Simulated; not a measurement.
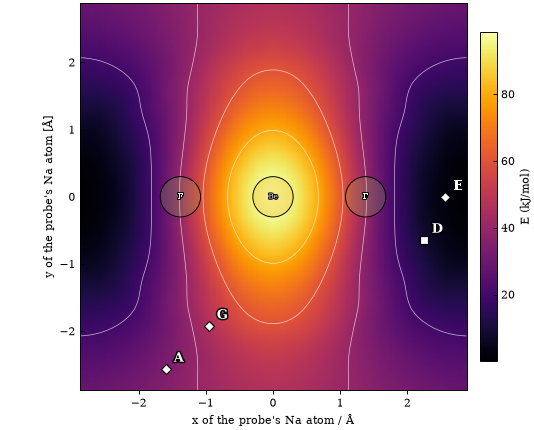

BeF₂ with the probe Na+. The probe is moved over a plane parallel to the molecule's main plane, 2.30 Å above it. First axis: x of the probe's Na atom. Second axis: y of the probe's Na atom. Nothing is relaxed (molecule and probe rigid). The grid has 19 × 19 points; 100 points were computed and 261 follow by symmetry. All energies are given in kJ/mol relative to the lowest grid point. The calculation used RKS PBE0-D4/def2-TZVP.

In the figure: a smooth colour map with a few white contour lines, labelled circles for the molecule's atoms, projected on the plane, lettered points. Between grid points the surface is interpolated.

### Is E the lowest point of the computed grid?

No. E lies 2.3 kJ/mol above the lowest grid point, which is at x of the probe's Na atom = −2.88 Å, y of the probe's Na atom = 0.00 Å [nearest 1 F at 2.75 Å].

### What kind of point is each of A, D, E, G: minimum, saddle, maximum or slope?

A: on a slope; D: on a slope; E: on a slope; G: on a slope. (In these two coordinates alone; a stationary point may lie a little off the grid point.)

Time and hardware: the run behind this (4 atoms in its input) took 2.1 min of wall time on one thread of Intel Xeon 6975P-C (Granite Rapids). Launch command: `dft run input.yaml --threads 1 --pin off --max-ram 2048MiB --backend cpu --events-out ev --progress --plain --runs-dir out`. The host was shared, and the program was a development build.
